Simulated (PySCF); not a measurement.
## Spin–spin coupling calculation, with input and output: C6H10OSi

System: C6H10OSi.
Method: PBE0/6-31G* indirect spin-spin coupling, non-relativistic, gas phase (PySCF 2.14.0).

Some settings of this run were made unusual or wrong on purpose. The geometry comes from this level: GFN2-xTB, altered. Figures and captions count atoms from 1; the log counts them from 0 in places.

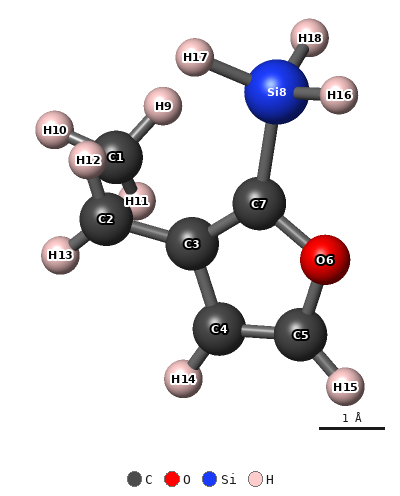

Figure 1. The structure (ball-and-stick view, seen at a tilt; atoms are numbered from 1 in the order of the input). Sticks are drawn by distance; a stretched bond gets none, so the picture shows separate pieces. Bond lengths as drawn: C–C 1.36 to 1.42 Å, C–H 1.04 to 1.09 Å, C–O 1.34 to 1.36 Å, C–Si 1.87 Å and H–Si 1.46 to 1.47 Å.

## Outcome

| quantity | value |
| --- | --- |
| outcome | converged |
| total energy | −598.744603 hartree |
| HOMO | −5.74 eV |
| LUMO | −0.08 eV |
| dipole moment | 1.38 D |
| hardware | 1 CPU thread, shared host |
| wall time | 17 s |
| peak memory | 0.85 GiB |

## What went wrong

Some settings of this run were drawn to be unusual or wrong. It converged; results that depend on the unusual settings are not reference values.

## Input file
```
{"job": {"kind": "j", "xc": "PBE0", "basis": "6-31G*", "scf": {"max_cycle": 74}}, "charge": 0, "multiplicity": 1}
C     -1.691551    -1.294175     0.669077
C     -0.816421    -0.804652    -1.048077
C     -0.263502     0.361813    -0.523209
C     -0.731690     1.658618    -0.851669
C      0.275321     2.515906    -0.530463
O      1.321984     1.849341    -0.029642
C      1.004095     0.527793    -0.019329
Si     2.283019    -0.649520     0.667960
H     -0.942930    -1.422654     1.447346
H     -2.246938    -2.222915     0.560007
H     -2.381176    -0.512093     0.979302
H     -0.333804    -1.715775    -0.946434
H     -1.779612    -0.810972    -1.427543
H     -1.683346     1.912594    -1.273569
H      0.362271     3.582015    -0.611453
H      3.605530    -0.061872     0.465884
H      2.170189    -1.929313    -0.035379
H      2.041754    -0.864853     2.099269
```

The first line tells a small driver script what to run in PySCF; the rest is the geometry in Å.

Run as:
```bash
OMP_NUM_THREADS=1 python <driver script> task.json out
```

## Output
```
final grid: 144104 points
cycle   1  E = -598.6947279284  dE =  1.174e+00  |g| = 4.507e-01  |ddm| = 3.991e+00
cycle   2  E = -598.6821821491  dE =  1.255e-02  |g| = 5.366e-01  |ddm| = 8.973e-01
cycle   3  E = -598.7431923444  dE = -6.101e-02  |g| = 8.188e-02  |ddm| = 4.919e-01
cycle   4  E = -598.7442782730  dE = -1.086e-03  |g| = 3.651e-02  |ddm| = 8.976e-02
cycle   5  E = -598.7445425340  dE = -2.643e-04  |g| = 1.526e-02  |ddm| = 4.855e-02
cycle   6  E = -598.7446005546  dE = -5.802e-05  |g| = 3.347e-03  |ddm| = 1.842e-02
cycle   7  E = -598.7446032502  dE = -2.696e-06  |g| = 7.348e-04  |ddm| = 3.866e-03
cycle   8  E = -598.7446033861  dE = -1.358e-07  |g| = 2.156e-04  |ddm| = 8.579e-04
cycle   9  E = -598.7446033974  dE = -1.134e-08  |g| = 7.627e-05  |ddm| = 2.649e-04
cycle  10  E = -598.7446033989  dE = -1.503e-09  |g| = 2.485e-05  |ddm| = 8.835e-05
cycle  11  E = -598.7446033991  dE = -1.382e-10  |g| = 1.141e-05  |ddm| = 3.412e-05
converged SCF energy = -598.7446033991

Indirect spin-spin couplings (Hz)
  i      j    bonds     total        FC       PSO       DSO        SD
  0 C    1 C    1     22.483    20.753     1.595     0.136         -
  0 C    2 C    2    -23.747   -23.770    -0.083     0.105         -
  0 C    3 C    3      7.411     7.362     0.044     0.005         -
  0 C    4 C    4     -6.278    -6.272     0.033    -0.040         -
  0 C    5 O    4     -2.494    -2.525     0.008     0.022         -
  0 C    6 C    3     17.998    17.991    -0.026     0.033         -
  0 C    7 Si   4      4.919     4.933     0.002    -0.005    -0.011
  0 C    8 H    1    157.980   156.967     0.482     0.532         -
  0 C    9 H    1    143.762   142.653     0.644     0.465         -
  0 C   10 H    1    157.116   156.136     0.477     0.504         -
  0 C   11 H    2    -26.785   -27.026    -0.039     0.280         -
  0 C   12 H    2    -25.362   -25.647     0.026     0.258         -
  0 C   13 H    4     -2.535    -2.535     0.027    -0.028         -
  0 C   14 H    5      2.187     2.262     0.151    -0.227         -
  0 C   15 H    5      0.602     0.763     0.076    -0.236         -
  0 C   16 H    5      2.433     2.403    -0.038     0.069         -
  0 C   17 H    5      5.696     5.666    -0.047     0.076         -
  1 C    2 C    1     78.023    79.882    -2.144     0.285         -
  1 C    3 C    2      1.879     1.938    -0.059     0.001         -
  1 C    4 C    3      5.113     5.112     0.082    -0.081         -
  1 C    5 O    3     -0.795    -0.914     0.074     0.046         -
  1 C    6 C    2      3.979     3.991    -0.028     0.016         -
  1 C    7 Si   3     -1.306    -1.334     0.017    -0.001     0.012
  1 C    8 H    2     -0.230    -0.478     0.282    -0.034         -
  1 C    9 H    2     -0.031    -0.242     0.262    -0.051         -
  1 C   10 H    2     -0.240    -0.471     0.285    -0.054         -
  1 C   11 H    1    175.707   174.350     0.416     0.941         -
  1 C   12 H    1    179.072   177.743     0.417     0.912         -
  1 C   13 H    3      2.517     2.562    -0.017    -0.028         -
  1 C   14 H    4     -0.175    -0.035     0.246    -0.386         -
  1 C   15 H    4      0.508     0.688     0.074    -0.254         -
  1 C   17 H    4     -1.311    -1.225     0.035    -0.121         -
  2 C    3 C    1     72.723    76.471    -4.069     0.321         -
  2 C    4 C    2     -1.145    -1.033    -0.156     0.043         -
  2 C    5 O    2      0.022    -1.292     1.328    -0.013         -
  2 C    6 C    1     86.495    92.496    -6.369     0.368         -
  2 C    7 Si   2     -4.164    -3.824    -0.211     0.001    -0.130
  2 C    8 H    3      3.136     2.995    -0.147     0.288         -
  2 C    9 H    3      1.358     1.450     0.119    -0.212         -
  2 C   10 H    3      3.071     2.920    -0.137     0.289         -
  2 C   11 H    2     -1.379    -0.900    -0.332    -0.147         -
  2 C   12 H    2     -1.054    -0.559    -0.325    -0.170         -
  2 C   13 H    2      1.052     1.867    -0.589    -0.227         -
  2 C   14 H    3      5.504     5.883     0.143    -0.522         -
  2 C   15 H    3      3.846     4.025     0.119    -0.299         -
  2 C   16 H    3      0.369     0.485    -0.178     0.061         -
  2 C   17 H    3      3.783     3.882    -0.013    -0.087         -
  3 C    4 C    1     90.932    97.184    -6.522     0.270         -
  3 C    5 O    2     -0.469    -1.585     1.108     0.008         -
  3 C    6 C    2     -1.508    -1.482    -0.064     0.039         -
  3 C    7 Si   3     -2.892    -2.795    -0.101     0.054    -0.050
  3 C    8 H    4     -0.701    -0.700     0.113    -0.114         -
  3 C    9 H    4      0.222     0.293     0.139    -0.210         -
  3 C   10 H    4     -0.554    -0.643    -0.102     0.191         -
  3 C   11 H    3      6.530     6.743     0.222    -0.434         -
  3 C   12 H    3      4.413     4.517    -0.211     0.106         -
  3 C   13 H    1    166.391   165.245     0.070     1.077         -
  3 C   14 H    2      6.664     7.804    -0.664    -0.476         -
  3 C   16 H    4     -0.823    -0.710     0.120    -0.233         -
  3 C   17 H    4     -1.976    -1.849     0.101    -0.228         -
  4 C    5 O    1     11.814     5.532     6.434    -0.153         -
  4 C    6 C    2      2.194     2.775    -0.579    -0.002         -
  4 C    7 Si   3     -3.743    -3.457    -0.196     0.064    -0.154
  4 C    8 H    5      0.502     0.586     0.069    -0.153         -
  4 C    9 H    5     -0.452    -0.350     0.158    -0.260         -
  4 C   10 H    5      0.527     0.534     0.059    -0.065         -
  4 C   11 H    4     -0.574    -0.384     0.183    -0.374         -
  4 C   12 H    4     -0.977    -0.892     0.203    -0.288         -
  4 C   13 H    2      5.116     6.392    -0.912    -0.363         -
  4 C   14 H    1    189.345   188.565    -0.337     1.116         -
  4 C   15 H    4      0.161     0.289     0.121    -0.249         -
  4 C   16 H    4      0.892     1.066     0.144    -0.319         -
  4 C   17 H    4      2.648     2.790     0.120    -0.261         -
  5 O    6 C    1     17.737    12.651     5.266    -0.180         -
  5 O    7 Si   2     11.071    11.162    -0.119     0.005     0.023
  5 O    8 H    5      0.233     0.186     0.000     0.046         -
  5 O   10 H    5      0.250     0.205    -0.026     0.072         -
  5 O   13 H    3     -2.372    -2.784     0.092     0.321         -
  5 O   14 H    2    -15.449   -16.488     0.890     0.149         -
  5 O   15 H    3     -0.332    -0.300     0.067    -0.099         -
  5 O   16 H    3     -5.536    -5.714    -0.002     0.180         -
  5 O   17 H    3      0.012    -0.053     0.005     0.060         -
  6 C    7 Si   1    -79.166   -79.775     1.664    -0.142    -0.913
  6 C    8 H    4     -1.321    -1.489    -0.158     0.326         -
  6 C    9 H    4      0.953     1.020     0.107    -0.174         -
  6 C   10 H    4     -1.424    -1.478     0.066    -0.012         -
  6 C   11 H    3      5.563     5.636    -0.258     0.185         -
  6 C   12 H    3      9.497     9.653     0.241    -0.398         -
  6 C   13 H    3      5.245     5.522     0.228    -0.505         -
  6 C   14 H    3      3.979     4.418     0.188    -0.627         -
  6 C   15 H    2     -1.424    -1.218    -0.191    -0.015         -
  6 C   16 H    2      4.621     4.764    -0.167     0.024         -
  6 C   17 H    2     -1.435    -1.297    -0.138     0.000         -
  7 Si   8 H    5     -0.610    -0.600     0.100    -0.174     0.065
  7 Si   9 H    5      0.308     0.251    -0.047     0.091     0.012
  7 Si  10 H    5     -0.344    -0.414    -0.049     0.099     0.019
  7 Si  11 H    4      0.647     0.618     0.116    -0.152     0.065
  7 Si  12 H    4      0.822     0.720    -0.122     0.217     0.007
  7 Si  13 H    4     -0.320    -0.378    -0.151     0.250    -0.041
  7 Si  14 H    4     -1.173    -1.214    -0.173     0.249    -0.035
  7 Si  15 H    1   -183.697  -183.939     0.957    -0.232    -0.484
  7 Si  16 H    1   -174.179  -174.388     0.886    -0.243    -0.435
  7 Si  17 H    1   -179.458  -179.723     0.953    -0.233    -0.456
  8 H    9 H    2    -13.809   -12.592     1.401    -2.619         -
  8 H   10 H    2    -14.931   -13.816     1.339    -2.454         -
  8 H   11 H    3      3.744     3.585    -0.405     0.564         -
  8 H   12 H    3      0.394     1.191     1.031    -1.827         -
  8 H   14 H    6     -0.587    -0.226     0.534    -0.895         -
  8 H   15 H    6     -0.746     0.014     0.106    -0.866         -
  8 H   16 H    6      0.283    -0.077    -0.438     0.799         -
  8 H   17 H    6      0.423    -0.414    -0.761     1.598         -
  9 H   10 H    2    -14.328   -13.076     1.422    -2.674         -
  9 H   11 H    3      2.859     2.777    -0.329     0.410         -
  9 H   12 H    3      2.948     2.892    -0.315     0.370         -
  9 H   13 H    5     -0.416    -0.142     0.380    -0.653         -
  9 H   14 H    6     -0.278     0.135     0.608    -1.021         -
  9 H   15 H    6     -0.666    -0.047     0.361    -0.979         -
  9 H   16 H    6      0.193     0.154     0.072    -0.034         -
 10 H   11 H    3      0.565     1.362     1.028    -1.825         -
 10 H   12 H    3      3.356     3.311    -0.339     0.384         -
 10 H   13 H    5      0.466     0.222    -0.403     0.646         -
 10 H   14 H    6     -0.439    -0.205     0.370    -0.604         -
 10 H   15 H    6     -0.725    -0.125     0.382    -0.981         -
 10 H   16 H    6     -0.386    -0.102     0.376    -0.660         -
 10 H   17 H    6     -0.623    -0.579     0.099    -0.143         -
 11 H   12 H    2     -2.811    -1.508     2.029    -3.332         -
 11 H   13 H    4     -1.295    -0.622     0.986    -1.660         -
 11 H   14 H    5      0.277     0.894     0.902    -1.518         -
 11 H   15 H    5     -0.621     0.104     0.088    -0.813         -
 11 H   16 H    5      1.306     0.108    -1.091     2.289         -
 11 H   17 H    5      0.666     0.891    -0.167    -0.058         -
 12 H   15 H    5     -0.669     0.021     0.569    -1.259         -
 12 H   16 H    5      0.250     0.462     0.487    -0.698         -
 12 H   17 H    5      0.170     0.661     0.525    -1.017         -
 13 H   14 H    3      1.749     2.418     0.419    -1.089         -
 13 H   16 H    5     -0.252     0.172     0.558    -0.982         -
 14 H   15 H    5     -0.577    -0.286     0.473    -0.763         -
 14 H   16 H    5     -0.731    -0.099     0.619    -1.250         -
 14 H   17 H    5     -1.664    -1.192     0.526    -0.998         -
 15 H   16 H    2     -2.917    -1.007     0.133    -2.043         -
 15 H   17 H    2      0.824     2.672     0.154    -2.002         -
 16 H   17 H    2      0.325     2.081     0.124    -1.880         -
```

Hardware: one thread of AMD EPYC 9B45. The machine was shared with other jobs.
